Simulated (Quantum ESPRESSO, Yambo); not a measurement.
# A GW run on Te2Mo (2H monolayer) in Yambo, with inputs changed

A base run on Te2Mo (2H monolayer), then changed inputs.

Program: Yambo 5.3.0. Level of theory: PBE and many-body steps on it, plane waves. Results are calculated unless marked as measured.

## (1) Set-up

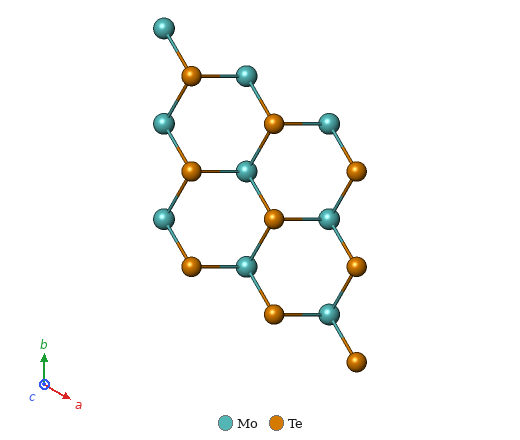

Start, viewed from above; molybdenum teal, tellurium orange. 3×3×1 cells are drawn.

The cell holds 3 atoms: 1 Mo and 2 Te. Cell: a = 3.560 Å, b = 3.560 Å, c = 17.000 Å, α = 90.0°, β = 90.0°, γ = 120.0°. Vacuum lies along c.

As a file:

```cif
data_structure
_symmetry_space_group_name_H-M 'P 1'
_symmetry_Int_Tables_number 1
_cell_length_a 3.5604
_cell_length_b 3.5604
_cell_length_c 17.0000
_cell_angle_alpha 90.000
_cell_angle_beta 90.000
_cell_angle_gamma 120.000
_cell_volume 186.63
loop_
_atom_site_label
_atom_site_type_symbol
_atom_site_fract_x
_atom_site_fract_y
_atom_site_fract_z
_atom_site_occupancy
Mo1 Mo 0.33333 0.66667 0.50000 1
Te2 Te 0.66667 0.33333 0.60649 1
Te3 Te 0.66667 0.33333 0.39351 1
```

The structure was relaxed with PBE. The runs that relaxed it are not among those shown. Spin-orbit coupling is left out unless a step names it.

## (2) Base

This step: Yambo 5.3.0; G0W0 on PBE, plane waves, norm-conserving pseudopotentials.

Now the one-shot GW correction: screening in the RPA, then the self-energy of the levels asked for.

gw2.in reads:

```
HF_and_locXC
gw0
dyson
ppa
em1d
rim_cut
rim_w
RandQpts= 3000000
RandGvec= 100 RL
CUTGeo= "slab z"
RandGvecW= 9 RL
EXXRLvcs= 88 Ry
VXCRLvcs= 352 Ry
Chimod= "HARTREE"
% BndsRnXp
 1 | 146 |
%
NGsBlkXp= 8 Ry
% LongDrXp
 1 | 1 | 0 |
%
% GbndRnge
 1 | 146 |
%
DysSolver= "n"
ExtendOut
PPAPntXp= 27.21138 eV
% QPkrange
 7 | 7 | 30 | 33 |
 1 | 1 | 30 | 33 |
%
```

Started as:

```
OMP_NUM_THREADS=1 mpirun -n 4 yambo -F gw2.in -J gw2 -C gw2 > gw2.log
```

Log:

```text
 Yambo, version 5.3.0

 [02] CORE Variables Setup
 =========================

  [... cell, symmetries and grids as in the set-up ...]

  [02.05] Energies & Occupations
  ==============================

  [X] === General ===
  [X] Electronic Temperature                        :  0.000000  0.000000 [eV K]
  [X] Bosonic    Temperature                        :  0.000000  0.000000 [eV K]
  [X] Finite Temperature mode                       : no
  [X] El. density                                   :  0.33221E+24 [cm-3]
  [X] Fermi Level                                   :  2.609119 [eV]

  [X] === Gaps and Widths ===
  [X] Conduction Band Min                           :  1.069542 [eV]
  [X] Valence Band Max                              :  0.000000 [eV]
  [X] Filled Bands                                  :  31
  [X] Empty Bands                                   :   32  279
  [X] Direct Gap                                    :  1.069542 [eV]
  [X] Direct Gap localized at k                     :   7
  [X] Indirect Gap                                  :  1.069542 [eV]
  [X] Indirect Gap between kpts                     :   7   7
  [X] Last valence band width                       :  0.685568 [eV]
  [X] 1st conduction band width                     :  1.949223 [eV]

 [03] Transferred momenta grid and indexing
 ==========================================

 IBZ Q-points                                      :   7
 BZ  Q-points                                      :   36

 K/Q-points units:
 rlu = crystal or reduced units; cc = cartesian coordinates; iku = interal k-units

 Q [1]          [rlu]:  0.000000  0.000000  0.000000
 Q [2]          [rlu]:  0.11421E-16  0.16667       0.0000
 Q [3]          [rlu]:  0.22841E-16  0.33333       0.0000
 Q [4]          [rlu]: -0.34262E-16 -0.50000       0.0000
 Q [5]          [rlu]:  0.166667  0.166667  0.000000
 Q [6]          [rlu]:  0.166667  0.333333  0.000000
 Q [7]          [rlu]:  0.333333  0.333333  0.000000

 [04] Coloumb potential Random Integration (RIM)
 ===============================================

 Performing RIM of v_slab

  [04.01] RIM initialization
  ==========================

  * Diagonal components only detected *

  8 x (sBL volume)        :  0.043767 [a.u.]
  sBZ random points       :  3000000
  Points outside the sBZ  :  24000829
  RL volume               :  0.196952 [a.u.]
  Integrated volume       :  0.196945 [a.u.]

  [04.02] RIM integrals
  =====================

  Gamma point sphere radius             :  0.042199 [a.u.]
  Points outside the sphere             :  2398884
  [Int_sBZ(q=0) 1/q^2]*(Vol_sBZ)^(-1/3) =:  7.596760
                                 should be <:  7.795600

  Summary of Coulomb integrals for non-metallic bands |Q|[au] RIM/Bare

  Q [1] 0.100000E-4 0.974493 * Q [2] 0.179721 1.054535
  Q [5] 0.311285 1.038603 * Q [3] 0.359441 1.031589
  Q [6] 0.475496 1.019719 * Q [4] 0.539162 1.015333
  Q [7] 0.622570 1.011718
  Non-periodic chartesian directions : none
  Optical renormalization            :  32.12534 [au]
  Polarizability dimension           : length

 [05] Coloumb potential CutOffslab
 =================================

 Cut directionsZ
 Slab Cutoff:Z
 Symmetry test passed : yes

 [06] Dipoles
 ============

  [06.01] Setup: observables and procedures
  =========================================

  [WARNING] [x,Vnl] slows the Dipoles computation. To neglect it rename the ns.kb_pp file

 [07] Dynamic Dielectric Matrix (PPA)
 ====================================

 [WR./gw2//ndb.pp]---------------------------------------------------------------
  Brillouin Zone Q/K grids (IBZ/BZ)                :    7   36    7   36
  RL vectors                                       :  21041 [WF]
  Coulomb cutoff potential                         : slab z
  Electronic Temperature                           :  0.000000 [K]
  Bosonic    Temperature                           :  0.000000 [K]
  PPA    diel. fun.  energies                      : Perdew, Burke & Ernzerhof(X)+Perdew, Burke & Ernzerhof(C)
[...]
E_xc :  -97.55301 [Ry]

  Local XC kind (lXC) : Perdew, Burke & Ernzerhof(X)+Perdew, Burke & Ernzerhof(C)
  Non-Local XC kind (nlXC) : Hartree-Fock

  Corrections @ K [1] :  [eV]
 <30|nlXC|30> = -17.49109 -0.61384E-17 <30|lXC|30> = -16.55110  0.000000
 <31|nlXC|31> = -15.90856 -0.57207E-17 <31|lXC|31> = -15.08019  0.000000
 <32|nlXC|32> = -10.92092 -0.59939E-18 <32|lXC|32> = -14.99641  0.000000
 <33|nlXC|33> = -10.92091  0.14210E-18 <33|lXC|33> = -14.99641  0.000000

  Corrections @ K [7] :  [eV]
 <30|nlXC|30> = -16.77301  0.11433E-16 <30|lXC|30> = -14.57351  0.000000
 <31|nlXC|31> = -16.11349 -0.12214E-16 <31|lXC|31> = -15.90213 -0.59005E-17
 <32|nlXC|32> = -12.90984 -0.25167E-17 <32|lXC|32> = -16.95358  0.000000
 <33|nlXC|33> = -10.88178  0.11836E-17 <33|lXC|33> = -15.05143  0.94408E-16

  [08.01] Hartree-Fock occupations report
  =======================================

  [Hartree-Fock] === General ===
  [Hartree-Fock] Electronic Temperature             :  0.000000  0.000000 [eV K]
  [Hartree-Fock] Bosonic    Temperature             :  0.000000  0.000000 [eV K]
  [Hartree-Fock] Finite Temperature mode            : no
  [Hartree-Fock] El. density                        :  0.33221E+24 [cm-3]
  [Hartree-Fock] Fermi Level                        :  2.609119 [eV]

  [Hartree-Fock] === Gaps and Widths ===
  [Hartree-Fock] Conduction Band Min                :  1.302240 [eV]
  [Hartree-Fock] Valence Band Max                   : -0.211359 [eV]
  [Hartree-Fock] Filled Bands                       :  31
  [Hartree-Fock] Empty Bands                        :   32  279
  [Hartree-Fock] Direct Gap                         :  1.708775 [eV]
  [Hartree-Fock] Direct Gap localized at k          :   4
  [Hartree-Fock] Indirect Gap                       :  1.513599 [eV]
  [Hartree-Fock] Indirect Gap between kpts          :   7   5
  [Hartree-Fock] Last valence band width            :  1.064631 [eV]
  [Hartree-Fock] 1st conduction band width          :  5.792010 [eV]

 [09] Dyson equation: Newton solver
 ==================================

  [09.01] RIM-W interpolation
  ===========================

  [WARNING] RIM-W works only for 2D semiconductors with slab cutoff
  Found compatible q grid: 2D
  q_min[ 1 ]:  0.16667      0.18825E-11   0.0000     [rlu]
   0.166667  0.083333  0.000000 [iku]
  q_min[ 2 ]:  0.11421E-16  0.16667       0.0000     [rlu]
   0.10811E-10  0.16667       0.0000     [iku]
  G-vectors :   9
  G-vectors loaded:   63
  Number of interpolated frequencies:  2

  Evaluating coefficients q = 0
  Evaluating coefficients q = 0

  [09.02] RIM-W integrals
  =======================

  8 x (sBL volume)        :  0.043767 [a.u.]
  sBZ random points       :  3000000
  Points outside the sBZ  :  24000829
  RL volume               :  0.196952 [a.u.]
  Integrated volume       :  0.196945 [a.u.]

  [09.03] RIM integrals
  =====================

  Comparison between head Wc = W - v averages: < Wc > [au] RIM-W/RIM

   < -Wc [Q = 1] > 0.426731E-1 0.835357E-4 * < -Wc [Q = 2] > 0.005467 0.005284
   < -Wc [Q = 3] > 0.977425E-3 0.958979E-3 * < -Wc [Q = 4] > 0.333860E-3 0.330510E-3
   < -Wc [Q = 5] > 0.001418 0.001384 * < -Wc [Q = 6] > 0.470042E-3 0.464897E-3
   < -Wc [Q = 7] > 0.226220E-3 0.224705E-3

  Comparison between head Wc = W - v averages: < Wc > [au] RIM-W/RIM

   < -Wc [G = 1,G`=0] > 0.426731E-1 0.835357E-4 * < -Wc [G = 2,G`=0] >-0.002482 0.000000
   < -Wc [G = 3,G`=0] >-0.002482 0.000000 * < -Wc [G = 4,G`=0] >-0.370898E-4  0.00000
   < -Wc [G = 5,G`=0] >-0.370898E-4  0.00000 * < -Wc [G = 6,G`=0] > 0.180454E-3  0.00000
   < -Wc [G = 7,G`=0] > 0.180454E-3  0.00000 * < -Wc [G = 8,G`=0] >-0.188589E-4  0.00000
   < -Wc [G = 9,G`=0] >-0.188589E-4  0.00000

 [10] G0W0 (W PPA)
 =================

 [  GW  ] Bands range     :    1  146
 [GW/PPA] G damping       :  0.100000 [eV]

 QP @ state[ 1 ] K range:  1  1
 QP @ state[ 1 ] b range:   30   33
 QP @ state[ 2 ] K range:   7   7
 QP @ state[ 2 ] b range:   30   33

  Sc/G bands                                       :    1  146
  Sc/G damping                                     :  0.100000 ev
  Sc bands terminator                              : no
  Sx RL components                                 :  17489

  QP @ state[ 1 ] K range                          :  1  1
  QP @ state[ 1 ] b range                          :   30   33
  QP @ state[ 2 ] K range                          :   7   7
  QP @ state[ 2 ] b range                          :   30   33
  GF energies kind                                 : Perdew, Burke & Ernzerhof(X)+Perdew, Burke & Ernzerhof(C)
  GF WF`s kind                                     : Perdew, Burke & Ernzerhof(X)+Perdew, Burke & Ernzerhof(C)
  Xs energies kind                                 : Perdew, Burke & Ernzerhof(X)+Perdew, Burke & Ernzerhof(C)
  Xs WF`s kind                                     : Perdew, Burke & Ernzerhof(X)+Perdew, Burke & Ernzerhof(C)

 [14] Game Over & Game summary
```

The job ended after 23 min (4 MPI ranks of Intel Xeon Platinum 8259CL at 2.50GHz (Skylake/Cascade Lake), shared host; peak memory 4.2 GiB; 1.5 h of CPU time).

This step gave:

- G0W0 gap on the points computed: 1.731 eV
- starting gap on the mesh: 1.070 eV
- k of the valence top: 0.3333, 0.3333, 0
- k of the conduction bottom: 0.3333, 0.3333, 0
- least direct G0W0 gap on the computed points: 1.731 eV
- Z at the valence top: 0.7216
- Z at the conduction bottom: 0.7151

The gap on the mesh goes from 1.07 eV to 1.73 eV, a correction of +0.66 eV.

## (3) More G vectors in the random integration

gw6.in, as its differences from gw2.in of step 2:

```diff
@@ -8,3 +8,3 @@
 RandQpts= 3000000
-RandGvec= 100 RL
+RandGvec= 200 RL
 CUTGeo= "slab z"
```

Started as:

```
OMP_NUM_THREADS=1 mpirun -n 4 yambo -F gw6.in -J gw6,gw2_W -C gw6 > gw6.log
```

Log:

```text
 Yambo, version 5.3.0

 [02] CORE Variables Setup
 =========================

  [... cell, symmetries and grids as in the set-up ...]

  [02.05] Energies & Occupations
  ==============================

  [X] === General ===
  [X] Electronic Temperature                        :  0.000000  0.000000 [eV K]
  [X] Bosonic    Temperature                        :  0.000000  0.000000 [eV K]
  [X] Finite Temperature mode                       : no
  [X] El. density                                   :  0.33221E+24 [cm-3]
  [X] Fermi Level                                   :  2.609119 [eV]

  [X] === Gaps and Widths ===
  [X] Conduction Band Min                           :  1.069542 [eV]
  [X] Valence Band Max                              :  0.000000 [eV]
  [X] Filled Bands                                  :  31
  [X] Empty Bands                                   :   32  279
  [X] Direct Gap                                    :  1.069542 [eV]
  [X] Direct Gap localized at k                     :   7
  [X] Indirect Gap                                  :  1.069542 [eV]
  [X] Indirect Gap between kpts                     :   7   7
  [X] Last valence band width                       :  0.685568 [eV]
  [X] 1st conduction band width                     :  1.949223 [eV]

 [03] Transferred momenta grid and indexing
 ==========================================

 IBZ Q-points                                      :   7
 BZ  Q-points                                      :   36

 K/Q-points units:
 rlu = crystal or reduced units; cc = cartesian coordinates; iku = interal k-units

 Q [1]          [rlu]:  0.000000  0.000000  0.000000
 Q [2]          [rlu]:  0.11421E-16  0.16667       0.0000
 Q [3]          [rlu]:  0.22841E-16  0.33333       0.0000
[...]
==========================

  * Diagonal components only detected *

  8 x (sBL volume)        :  0.043767 [a.u.]
  sBZ random points       :  3000000
  Points outside the sBZ  :  24000829
  RL volume               :  0.196952 [a.u.]
  Integrated volume       :  0.196945 [a.u.]

  [04.02] RIM integrals
  =====================

  Gamma point sphere radius             :  0.042199 [a.u.]
  Points outside the sphere             :  2398884
  [Int_sBZ(q=0) 1/q^2]*(Vol_sBZ)^(-1/3) =:  7.596760
                                 should be <:  7.795600

  Summary of Coulomb integrals for non-metallic bands |Q|[au] RIM/Bare

  Q [1] 0.100000E-4 0.974493 * Q [2] 0.179721 1.054535
  Q [5] 0.311285 1.038603 * Q [3] 0.359441 1.031589
  Q [6] 0.475496 1.019719 * Q [4] 0.539162 1.015333
  Q [7] 0.622570 1.011718
  Non-periodic chartesian directions : none
  Optical renormalization            :  32.12534 [au]
  Polarizability dimension           : length

 [05] Coloumb potential CutOff slab z
 ====================================

 [06] Dipoles
 ============

  [06.01] Setup: observables and procedures
  =========================================

 [07] Dynamic Dielectric Matrix (PPA)
 ====================================

  Sc/G bands                                       :    1  146
  Sc/G damping                                     :  0.100000 ev
  Sc bands terminator                              : no
  Sx RL components                                 :  17489

  QP @ state[ 1 ] K range                          :  1  1
  QP @ state[ 1 ] b range                          :   30   33
  QP @ state[ 2 ] K range                          :   7   7
  QP @ state[ 2 ] b range                          :   30   33
  GF energies kind                                 : Perdew, Burke & Ernzerhof(X)+Perdew, Burke & Ernzerhof(C)
  GF WF`s kind                                     : Perdew, Burke & Ernzerhof(X)+Perdew, Burke & Ernzerhof(C)
  Xs energies kind                                 : Perdew, Burke & Ernzerhof(X)+Perdew, Burke & Ernzerhof(C)
  Xs WF`s kind                                     : Perdew, Burke & Ernzerhof(X)+Perdew, Burke & Ernzerhof(C)

 [14] Game Over & Game summary
```

Elapsed: 4.4 min, on 4 MPI ranks; peak memory 4.1 GiB.

Numbers from this step:

- G0W0 gap on the points computed: 1.731 eV
- starting gap on the mesh: 1.070 eV
- k of the valence top: 0.3333, 0.3333, 0
- k of the conduction bottom: 0.3333, 0.3333, 0
- least direct G0W0 gap on the computed points: 1.731 eV
- Z at the valence top: 0.7216
- Z at the conduction bottom: 0.7151

Against G0W0 in Yambo (6×6×1 mesh, 146 bands, screening to 108.8 eV, Godby-Needs plasmon pole), the gap moves by +0.0001 eV.

## (4) Side by side

Times are wall times on 4 MPI ranks of Intel Xeon Platinum 8259CL at 2.50GHz (Skylake/Cascade Lake), shared host, good to a factor of about two.

```tsv
run	mesh	bands	screening cutoff (eV)	DFT gap (eV)	gap on the mesh (eV)	direct (eV)	time
base	6×6×1	146	108.8	1.070	1.731	1.731	23 min
more G vectors in the random integration	6×6×1	146	108.8	1.070	1.731	1.731	4.4 min
```

## (5) Summary of results

```json
{
 "base": "1.731 eV",
 "more G vectors in the random integration": "1.731 eV",
 "known limits": "not at the basis limit; no spin-orbit coupling"
}
```

What this shows: More G vectors in the random integration: no change against base (keys changed: RandGvec). Bands and cutoff are finite, so the gap is not at the basis limit. The miss can reach some tenths of an eV and take either sign; the mesh is an error of its own. In the G0W0 runs levels were corrected at 2 k points alone, so a gap called «on the mesh» is the least over those, and an edge elsewhere would be missed. The many-body steps are scalar-relativistic: spin-orbit coupling is not in them.

[Paths, hosts, dates, memory and timing lines, banners, echoed tables and standing remarks are left out of the program output.]

[Logs are printed without paths, hosts, clocks, repeated set-up lines and the standing remarks that a program may print on its own settings, such as how far it seeks lower states.]

[Runs of the session that timed out or met a known fault of the program may be left out.]

[Hosts, paths, dates, database ids (printed as entryN), source tags and the programs' standing remarks are cut or masked in the printed files.]

[This study's Quantum ESPRESSO runs used version 7.5.]
